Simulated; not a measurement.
# Run report: N2O3, single-point calculation

N2O3, SMILES N#N.O=[O+][O-], computed with revPBE/pcseg-1, RKS.

The geometry comes from this level: GFN2-xTB.

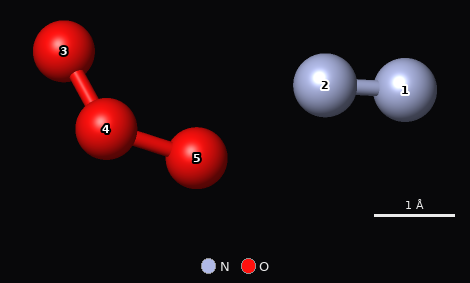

Figure 1. The structure as given in the input (ball-and-stick view, seen on its broad side; atoms are numbered from 1 in the order of the input). Bond lengths as drawn: N–N 1.10 Å and O–O 1.25 Å.

Input file
```yaml
crystal:
  periodic: [false, false, false]
  atoms:
    - {symbol: "N", position_ang: [1.214280, -0.348810, -1.982530]}
    - {symbol: N, position_ang: [0.385830, 0.060760, -1.391770]}
    - {symbol: O, position_ang: [-1.352370, -0.504000, 1.547200]}
    - {symbol: O, position_ang: [-0.663820, 0.484460, 1.218880]}
    - {symbol: O, position_ang: [0.416080, 0.307590, 0.608220]}
basis:
  gaussian:
    orbitals: pcseg-1.json
hamiltonian:
  xc: {name: revPBE}
```

Run on 1 thread of Intel Xeon @ 2.50GHz (Skylake/Cascade Lake), 189 GiB of memory available, shared host.

Run as:
```bash
dft run run.yaml --threads 1 --pin off --max-ram 2610MiB --events-out events.jsonl --progress --plain --runs-dir runs
```

Log
```
Functional definition: revPBE
  name "revPBE"
  parameter kappa = 1.245
  parameter beta = 0.06672455060314922
  exchange = pbe_x(kappa = kappa, mu = beta*pi^2/3)
  correlation = pbe_c(beta = beta)
768 factors; their error is unknown
mean field evaluation 1: about -9105.4027 eV, gradient 5.3e1 eV
mean field evaluation 2: about -9089.3585 eV, gradient 1.1e2 eV
mean field evaluation 4: about -9107.8877 eV, gradient 3.5e1 eV
mean field evaluation 8: about -9110.3362 eV, gradient 2.3e-1 eV
mean field evaluation 16: about -9110.2858 eV, gradient 4.9e-5 eV
mean field -9110.28580172 eV, -334.7968280396 hartree, gradient 4.9e-5 eV, S^2 0.000000; 0 other end points of the search recorded, 0 dependent functions left out
reference -9110.28582301 eV, -334.7968288222 hartree; 19, 19 occupied and 51, 51 virtual orbitals, 768 factors
Total energy: -9110.28582301 eV, -334.7968288222 hartree
```

Results in brief

| quantity | value |
| --- | --- |
| outcome | converged |
| total energy | −334.796829 hartree |
| basis functions | 70 |
| SCF solution under orbital rotations | stable |
| wall time | 2.8 s |
| peak memory | 0.1 GiB |
